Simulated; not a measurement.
# InGa15As16: band edges up the ladder

Aim: the gap, band edges and levels at named points of InGa15As16.

Computed with an electronic-structure code (DFT PBEsol, scalar-relativistic, plane waves, PAW, unless a step's input says otherwise).

That is the level of the relaxation; later steps name their own.

## 1. The starting structure

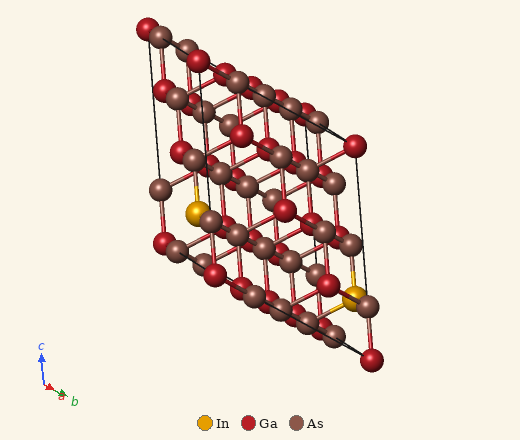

Start, viewed slightly off an axis; indium amber, gallium red, arsenic brown. Atoms on the faces are drawn again on the opposite ones.

Coordinates:

```
In Ga As
1.0
     5.67759   -5.67759   -5.67759
    -5.67759   -5.67759    5.67759
    -5.67759    5.67759   -5.67759
In Ga As
1 15 16
Direct
  0.75000 0.00000 0.25000
  0.75000 0.25000 0.00000
  0.75000 0.50000 0.75000
  0.50000 0.00000 0.50000
  0.75000 0.75000 0.50000
  0.50000 0.25000 0.25000
  0.50000 0.50000 0.00000
  0.25000 0.00000 0.75000
  0.50000 0.75000 0.75000
  0.25000 0.25000 0.50000
  0.25000 0.50000 0.25000
  0.00000 0.00000 0.00000
  0.25000 0.75000 0.00000
  0.00000 0.25000 0.75000
  0.00000 0.50000 0.50000
  0.00000 0.75000 0.25000
  0.50000 0.75000 0.00000
  0.50000 0.00000 0.75000
  0.50000 0.25000 0.50000
  0.25000 0.75000 0.25000
  0.50000 0.50000 0.25000
  0.25000 0.00000 0.00000
  0.25000 0.25000 0.75000
  0.00000 0.75000 0.50000
  0.25000 0.50000 0.50000
  0.00000 0.00000 0.25000
  0.00000 0.25000 0.00000
  0.75000 0.75000 0.75000
  0.00000 0.50000 0.75000
  0.75000 0.00000 0.50000
  0.75000 0.25000 0.25000
  0.75000 0.50000 0.00000
```

## 2. Quick check of gap, pressure and forces

Input file input.yaml:

```yaml
crystal:
  lattice:
    - [5.67759375, -5.67759375, -5.67759375]
    - [-5.67759375, -5.67759375, 5.67759375]
    - [-5.67759375, 5.67759375, -5.67759375]
  atoms:
    - { symbol: In, position: [0.75, 0.0, 0.25] }
    - { symbol: Ga, position: [0.75, 0.25, 0.0] }
    - { symbol: Ga, position: [0.75, 0.5, 0.75] }
    - { symbol: Ga, position: [0.5, 0.0, 0.5] }
    - { symbol: Ga, position: [0.75, 0.75, 0.5] }
    - { symbol: Ga, position: [0.5, 0.25, 0.25] }
    - { symbol: Ga, position: [0.5, 0.5, 0.0] }
    - { symbol: Ga, position: [0.25, 0.0, 0.75] }
    - { symbol: Ga, position: [0.5, 0.75, 0.75] }
    - { symbol: Ga, position: [0.25, 0.25, 0.5] }
    - { symbol: Ga, position: [0.25, 0.5, 0.25] }
    - { symbol: Ga, position: [0.0, 0.0, 0.0] }
    - { symbol: Ga, position: [0.25, 0.75, 0.0] }
    - { symbol: Ga, position: [0.0, 0.25, 0.75] }
    - { symbol: Ga, position: [0.0, 0.5, 0.5] }
    - { symbol: Ga, position: [0.0, 0.75, 0.25] }
    - { symbol: As, position: [0.5, 0.75, 0.0] }
    - { symbol: As, position: [0.5, 0.0, 0.75] }
    - { symbol: As, position: [0.5, 0.25, 0.5] }
    - { symbol: As, position: [0.25, 0.75, 0.25] }
    - { symbol: As, position: [0.5, 0.5, 0.25] }
    - { symbol: As, position: [0.25, 0.0, 0.0] }
    - { symbol: As, position: [0.25, 0.25, 0.75] }
    - { symbol: As, position: [0.0, 0.75, 0.5] }
    - { symbol: As, position: [0.25, 0.5, 0.5] }
    - { symbol: As, position: [0.0, 0.0, 0.25] }
    - { symbol: As, position: [0.0, 0.25, 0.0] }
    - { symbol: As, position: [0.75, 0.75, 0.75] }
    - { symbol: As, position: [0.0, 0.5, 0.75] }
    - { symbol: As, position: [0.75, 0.0, 0.5] }
    - { symbol: As, position: [0.75, 0.25, 0.25] }
    - { symbol: As, position: [0.75, 0.5, 0.0] }
basis:
  ecutwfc: 420
kpoints:
  mp_grid: { grid: [2, 2, 2] }
hamiltonian:
  xc: pbesol
scf:
  occupations: { method: gaussian, width: 0.1 }
output:
  forces: true
  stress: true
  eigenvalues: true
```

On the command line:

```
dft run input.yaml --threads 8 --pin off --max-ram 22528MiB --backend cpu --events-out ev --progress --plain --runs-dir out
```

Standard output:

```text
Warning: RAYON_NUM_THREADS=8 ignored (pool sized by the plan → 8); use --threads N
Engine: dft, x86_64-unknown-linux-gnu
Pseudopotentials: kind: paw
Pseudopotential: In, paw, valence charge 13, recommended cutoff 420 eV (normal), In.paw
Pseudopotential: Ga, paw, valence charge 13, recommended cutoff 420 eV (normal), Ga.paw
Pseudopotential: As, paw, valence charge 15, recommended cutoff 420 eV (normal), As.paw
Functional definition: PBEsol
  exchange = pbesol_x
  correlation = pbesol_c
Crystal: 32 atoms, lattice volume = 732.071 Å³
Basis set: ecut = 420 eV, 14363 PW (Γ), exchange–correlation on 144×144×144 points (8 copies of the dense FFT grid, shifted against one another)
Bands: 269, of which v1, the nominal top of the filled ones, is band 224 counted from 1 (223 counted from 0)
Symmetry: 24 space group operations
Space group: I-43m (ITA 217), of the structure as read, at distance tolerance 9.0e-5 Å
k-points: 3 of 8
Non-local potential: In, projectors of the file, l = 0: 2, l = 1: 2, l = 2: 2, l = 3: 2
Non-local potential: Ga, projectors of the file, l = 0: 2, l = 1: 2, l = 2: 3, l = 3: 1
Non-local potential: As, projectors of the file, l = 0: 2, l = 1: 2, l = 2: 3, l = 3: 1
PAW form: soft (Blöchl's): semilocal exchange-correlation on the pseudo side does not see the compensation charge
PAW frozen core: In, regenerated for the run's functional, and the local potential with it (the file was generated under x = pbe(κ = 0.804, μ = 0.2195149727645171), c = pbe(β = 0.06672455060314922))
PAW frozen core: Ga, regenerated for the run's functional, and the local potential with it (the file was generated under x = pbe(κ = 0.804, μ = 0.2195149727645171), c = pbe(β = 0.06672455060314922))
PAW frozen core: As, regenerated for the run's functional, and the local potential with it (the file was generated under x = pbe(κ = 0.804, μ = 0.2195149727645171), c = pbe(β = 0.06672455060314922))
PAW one-centre angular grid: In, 590 points (default); XC on 64 Gauss nodes
PAW one-centre angular grid: Ga, 590 points (default); XC on 64 Gauss nodes
PAW one-centre angular grid: As, 590 points (default); XC on 64 Gauss nodes
Initial density: superposition of atomic densities (neutral atoms: chi_scale 0, normalization atom), corrected by the library's trained network
Initial wavefunctions: pseudopotential atomic-orbital guess
Functional: x = pbesol(κ = 0.804, μ = 0.12345679012345678), c = pbesol(β = 0.046)
SCF iter   1: F=—  HF=-138691.089743 eV  |F-HF|=—  |Δ(HF+E_count)|=         —  Δρ=3.24e-3  dr2=1.25e-1  ethr=1.77e-3  ⟨swp⟩=5.3  Hψ=2724  notcnv=0  defer=7
preconditioner: auto → Resta (q_TF=auto, 2.514 Å⁻¹)  ε∞=3.6  [insulator: Δε(μ)=0.357 eV  Ē_g=14.376 eV  σ=0.100 eV  W_gap=0.99  n_scr=200 (ndim 8)  ℏωp=23.3 eV  f_vac=0.092  D(μ)=0.20/eV (n_scr^D=0)  ε∞_Penn≈3.6]
SCF iter   2: F=—  HF=-138691.038466 eV  |F-HF|=—  |Δ(HF+E_count)|=   5.13e-2  Δρ=1.65e-3  dr2=3.16e-2  ethr=2.79e-5  ⟨swp⟩=2.3  Hψ=1263  notcnv=0  defer=14
SCF iter   3: F=—  HF=-138691.034671 eV  |F-HF|=—  |Δ(HF+E_count)|=   3.79e-3  Δρ=5.65e-4  dr2=3.79e-3  ethr=7.05e-6  ⟨swp⟩=2.3  Hψ=1052  notcnv=0  defer=4
automatic band count: iteration 3 solves 260 bands in place of 269: the levels show a gap, and the empty bands left out lie too high to hold charge; the band table lists the bands solved (type scf.n_extra_bands for more)
SCF iter   4: F=—  HF=-138691.034939 eV  |F-HF|=—  |Δ(HF+E_count)|=   2.68e-4  Δρ=2.49e-4  dr2=7.55e-4  ethr=8.45e-7  ⟨swp⟩=2.0  Hψ=1123  notcnv=0  defer=4
SCF iter   5: F=—  HF=-138691.034952 eV  |F-HF|=—  |Δ(HF+E_count)|=   1.34e-5  Δρ=1.28e-4  dr2=1.14e-4  ethr=1.68e-7  ⟨swp⟩=2.0  Hψ=1123  notcnv=0  defer=4
SCF iter   6: F=—  HF=-138691.035062 eV  |F-HF|=—  |Δ(HF+E_count)|=   1.09e-4  Δρ=2.52e-5  dr2=3.69e-6  ethr=2.54e-8  ⟨swp⟩=2.0  Hψ=1123  notcnv=0  defer=4
SCF iter   7: F=—  HF=-138691.035284 eV  |F-HF|=—  |Δ(HF+E_count)|=   2.22e-4  Δρ=7.71e-6  dr2=3.44e-7  ethr=8.24e-10  ⟨swp⟩=2.0  Hψ=1364  notcnv=0  defer=4
SCF iter   8: F=-138691.035284 eV  HF=-138691.035284 eV  |F-HF|=7.54e-9  |Δ(HF+E_count)|=   5.56e-7  Δρ=1.63e-6  dr2=1.99e-8  ethr=2.23e-11  ⟨swp⟩=9.3  Hψ=3558  notcnv=0
SCF 1 converged in 8 iterations: F = -138691.035284 eV  dr2 = 1.99e-8
SCF converged after 8 iterations
Free energy (F): -138691.035284 eV
Harris-Foulkes:  -138691.035284 eV  (|F-HF|=7.54e-9)
Internal energy: -138691.034472 eV  (E = F + TS)
E sigma→0 (E₀):  -138691.034878 eV
Entropy (-TS):   -0.000812 eV (-0.025 meV/atom)
Fermi energy:    8.245698 eV
--- Per-component energies (eV) ---
  E_band       = -5055.276803
  E_kinetic    = 3639.891834
  E_local      = -62077.672931  (includes V_loc(G=0)·N_el)
  E_nonlocal   = -3932.880583
  E_hartree    = 31170.603719
  E_xc         = -2500.766292
  E_vxc        = -2240.710245  (∫ρ·V_xc dr)
  E_paw        = -62020.925909  (= ΣΔE_a)
  E_vpaw       = -2785.117371  (= ΣTr[D̂ρ^β])
  E_aug_tail   = -0.001623  (compensation charges beyond the density's cutoff)
  E_ewald      = -42997.926116
  E_core_change = 28.643429  (= ΣΔE_core)
  E_smearing   = -0.000812  (= −TS)
  E_closure    = 0.000000  (closes the sum)
  Σ components = -138691.035284   (vs F -138691.035284, Δ=0.00e0)
--- Forces (eV/Å), atoms counted from 1 ---
  atom   1  In     0.00000000     0.00000000    -0.00000000
  atom   2  Ga    -0.02926639    -0.00941527     0.00941527
  atom   3  Ga     0.00000000     0.00000000    -0.00000000
  atom   4  Ga    -0.00941527     0.00941527    -0.02926639
  atom   5  Ga    -0.02926639     0.00941527    -0.00941527
  atom   6  Ga    -0.00941527    -0.02926639     0.00941527
  atom   7  Ga     0.00941527     0.00941527     0.02926639
  atom   8  Ga     0.00000000     0.00000000    -0.00000000
  atom   9  Ga     0.00941527     0.02926639     0.00941527
  atom  10  Ga     0.02926639    -0.00941527    -0.00941527
  atom  11  Ga    -0.00000000     0.00000000     0.00000000
  atom  12  Ga     0.00941527    -0.00941527    -0.02926639
  atom  13  Ga     0.02926639     0.00941527     0.00941527
  atom  14  Ga    -0.00941527     0.02926639    -0.00941527
  atom  15  Ga    -0.00941527    -0.00941527     0.02926639
  atom  16  Ga     0.00941527    -0.02926639    -0.00941527
  atom  17  As     0.91184351     0.91184351     0.91184351
  atom  18  As    -0.00943799     0.00943799     0.00624049
  atom  19  As    -0.00624049    -0.00943799    -0.00943799
  atom  20  As     0.00943799     0.00624049    -0.00943799
  atom  21  As    -0.00943799     0.00624049     0.00943799
  atom  22  As     0.00943799    -0.00943799     0.00624049
  atom  23  As     0.00943799     0.00943799    -0.00624049
  atom  24  As    -0.00943799    -0.00943799    -0.00624049
  atom  25  As     0.00943799    -0.00624049     0.00943799
  atom  26  As     0.91184351    -0.91184351    -0.91184351
  atom  27  As    -0.00943799    -0.00624049    -0.00943799
  atom  28  As     0.00624049     0.00943799    -0.00943799
  atom  29  As    -0.00624049     0.00943799     0.00943799
  atom  30  As    -0.91184351     0.91184351    -0.91184351
  atom  31  As    -0.91184351    -0.91184351     0.91184351
  atom  32  As     0.00624049    -0.00943799     0.00943799
  max |Σ_I F_I| component: 2.27e-16 eV/Å
--- Stress (GPa, compression-positive) ---
        0.449733       0.000000      -0.000000
        0.000000       0.449733      -0.000000
       -0.000000      -0.000000       0.449733
  P = ⅓ Tr σ = 0.4497 GPa (4.497 kbar)
--- Band table (eV) ---
  k-point 0: bands = ["-27.1211", "-27.1211", "-27.1207", "-27.1205", "-27.1205", "-27.1205", "-27.1203", "-27.1203", "-27.1203", "-27.1201", "-27.1199", "-27.1199", "-27.1199", "-27.1197", "-27.1197", "-27.1197", "-27.1197", "-27.1197", "-27.1195", "-27.1195", "-27.1195", "-27.1194", "-27.1194", "-27.1192", "-27.1192", "-27.1192", "-27.1192", "-27.1192", "-27.1192", "-27.1192", "-27.1187", "-27.1187", "-27.1187", "-27.1187", "-27.1187", "-27.1187", "-27.1182", "-27.1176", "-27.1176", "-27.1176", "-27.1117", "-27.1117", "-27.1116", "-27.1116", "-27.1116", "-27.1111", "-27.1111", "-27.1111", "-27.1111", "-27.1111", "-27.1111", "-27.1109", "-27.1109", "-27.1108", "-27.1106", "-27.1106", "-27.1106", "-27.1106", "-27.1106", "-27.1106", "-27.1104", "-27.1104", "-27.1104", "-27.1103", "-27.1103", "-27.1103", "-27.1103", "-27.1103", "-27.1103", "-27.1099", "-27.1099", "-27.1099", "-27.1028", "-27.1028", "-27.1028", "-27.1027", "-27.1027", "-27.1025", "-27.1025", "-27.1025", "-6.8510", "-6.8510", "-6.8510", "-6.8175", "-6.8175", "-6.8175", "-6.8142", "-6.8125", "-6.8125", "-6.8100", "-6.8100", "-6.8100", "-6.8097", "-6.8097", "-6.8097", "-6.7351", "-6.7351", "-6.7351", "-6.7155", "-6.7150", "-6.7150", "-6.7150", "-6.7147", "-6.7147", "-6.7147", "-6.7147", "-6.7147", "-6.7142", "-6.7142", "-6.7142", "-6.7130", "-6.7129", "-6.7129", "-6.7101", "-6.7101", "-6.7101", "-6.7081", "-6.7081", "-6.7081", "-6.6941", "-6.6941", "-6.6941", "-6.6901", "-6.6901", "-6.6901", "-6.6862", "-6.6832", "-6.6832", "-6.6657", "-6.6657", "-6.6657", "-6.6643", "-6.6643", "-6.6643", "-6.6635", "-6.6635", "-6.6635", "-6.6631", "-6.6631", "-6.6631", "-6.6617", "-6.6617", "-6.6617", "-6.6611", "-6.6611", "-6.6611", "-6.6596", "-6.6596", "-6.6558", "-6.6547", "-6.6547", "-6.6537", "-6.6505", "-6.6473", "-6.6473", "-6.5953", "-6.5953", "-6.5953", "-6.4069", "-6.4069", "-4.6583", "-3.1206", "-3.0221", "-3.0221", "-3.0221", "-3.0175", "-3.0175", "-3.0175", "-3.0168", "-3.0168", "-2.9889", "-2.9889", "-2.9889", "-2.1684", "-2.1684", "-2.1684", "1.2481", "1.2481", "1.2899", "2.3852", "2.3852", "2.3852", "2.3964", "2.3964", "2.3964", "2.4064", "2.4064", "2.4110", "2.4110", "2.4110", "2.6292", "4.6460", "4.6460", "4.6460", "4.6851", "4.6851", "4.6851", "4.6878", "4.6878", "4.6977", "4.6977", "4.6977", "4.7128", "5.3650", "5.3650", "5.3650", "5.3808", "5.3808", "5.3808", "6.8077", "6.8077", "6.8077", "6.8214", "6.8214", "6.8256", "6.8275", "6.8275", "6.8275", "6.8623", "6.8623", "6.8623", "8.0483", "8.0483", "8.0483", "8.4165", "9.4058", "9.4058", "9.4058", "9.6113", "9.6113", "9.7031", "10.6572", "10.6572", "10.6572", "10.6673", "10.6673", "10.6673", "10.6793", "10.6793", "10.6977", "10.6977", "10.6977", "11.0786", "11.7482", "11.7482", "11.7482", "13.4898", "13.4898", "13.4898", "13.4980", "13.4980", "13.4980", "13.5507", "13.5507", "13.5507", "13.5507", "13.5507", "13.5824", "13.6091", "13.6091"]
[... 2 lines left out ...]
```

Run time: 2.8 s. Hardware: 8 threads of AMD EPYC 9R45 (Zen 5), shared host; peak memory 3 GiB.

The probe gives pressure 0.4 GPa, largest force 1.58 eV/Å, gap on this mesh 0.37 eV. With stress or forces this large, a rough relaxation on a coarse mesh goes ahead of the careful one.

(Continued in part 2 of 4.)
